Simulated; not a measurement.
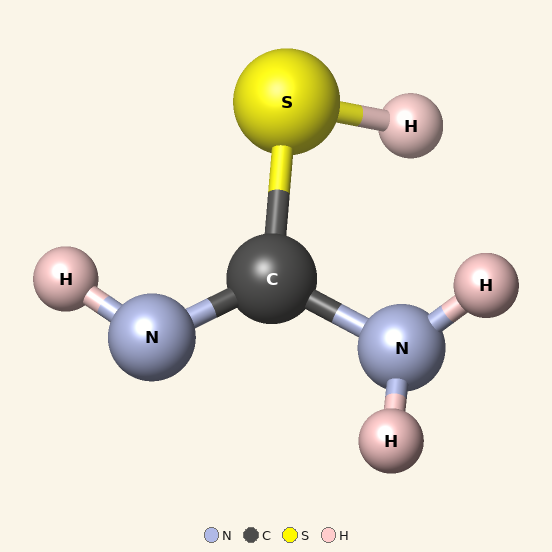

Computed geometry: PBE0-D4/def2-TZVP optimisation.

Identify the structure.

The molecule is CH₄N₂S. This geometry has C1 symmetry. Coordination, clear cases only: 1 N bent; 1 C trigonal planar; 1 S bent.

Timing: the PBE0-D4/def2-TZVP relaxation behind this (8 atoms in its input) needed 15 s (wall time) on 4 threads (processor not recorded). The program was a development build.
